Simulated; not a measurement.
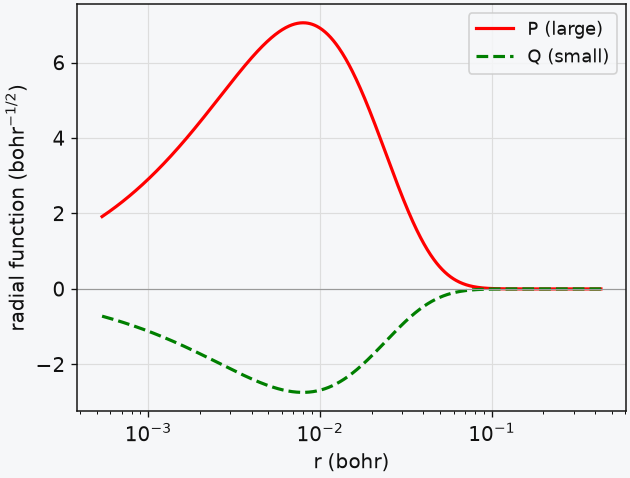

Np⁸³⁺ (Z = 93, 10 electrons) in the configuration [Ne]. The calculation used the in-house radial solver at this level: Dirac Kohn-Sham, PBE, spin-unpolarised, spherical densities, finite nucleus.

The plot shows the large and small radial components of the 1s1/2 spinor.

Describe it and give its main numbers.

Answer. The spinor has κ = −1: the large component has l = 0 and 0 radial nodes, the small one has l = 1. The small component carries 13 % of the norm; ⟨r⟩ = 0.0134 bohr and the eigenvalue is −127.5 keV.

The run behind this took 0.07 s of wall time on one thread (processor not recorded).
